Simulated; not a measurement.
# Formation energy of V_N–V_B in BN

A pair of an N vacancy and a B vacancy (V_N–V_B) in BN (P6₃mc), in a supercell of 128 atoms. The total energies were computed with r²SCAN. Formation energies are given under N-rich conditions. The solid line is the lowest formation energy, dotted lines continue each charge state, and the slope is the charge.

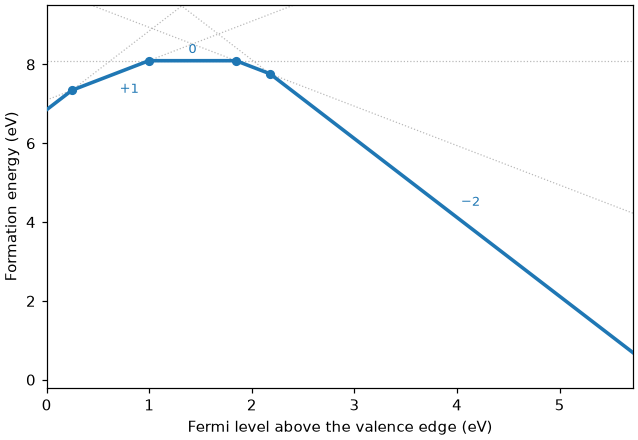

From the valence edge to the conduction edge the lowest charge state goes +2 → +1 → 0 → −1 → −2. The transition levels are ε(+2/+1) = 0.25 eV, ε(+1/0) = 1.00 eV, ε(0/−1) = 1.85 eV and ε(−1/−2) = 2.18 eV above the valence edge.

Charge states from +2 to −2 were run. The corrections for finite cell size reach 1.78 eV. The gap is 5.72 eV in r²SCAN, as a rule still less than the measured one. Each limit is set by that element alone; where another compound of these elements is stable, the true range is narrower.

Wall times in the study that this comes from, which may hold more runs than are used here (BN), all on 8 threads of Arm Neoverse V1, shared host:

| run | level | atoms | charge | k-mesh | cutoff | runs | wall time |
| --- | --- | --- | --- | --- | --- | --- | --- |
| relaxation of atoms | r2SCAN | 126 | -2 to +2 | 1×1×1 | 500 eV | 3 | 1.7 to 3.4 min each |
| relaxation of atoms | r2SCAN, spin-polarised | 126 | -2 to +2 | 1×1×1 | 500 eV | 5 | 4.8 to 13 min each |
| relaxation of atoms | r2SCAN | 16 | 0 | 2×2×2 | 500 eV | 1 | 2.7 s |
| SCF and bands | r2SCAN | 4 | 0 | 12×12×7 | 500 eV | 2 | 3 to 3.1 s each |
| SCF, from a saved state | r2SCAN | 126 | -2 to +2 | 2×2×2 | 500 eV | 9 | 91 s to 2.1 min each |
| SCF and fields at the nuclei, from a saved state | r2SCAN, spin-polarised | 126 | -2 to +2 | 2×2×2 | 500 eV | 5 | 4.9 to 6.2 min each |
| SCF | r2SCAN | 16 | 0 | 4×4×4 | 500 eV | 1 | 3.3 s |
| place-levels (post-processing) | r2SCAN | 126 | 0 | – | – | 1 | 1.4 s |

Each time is that of one step. Some steps read the files of earlier runs, which need not all be listed here.
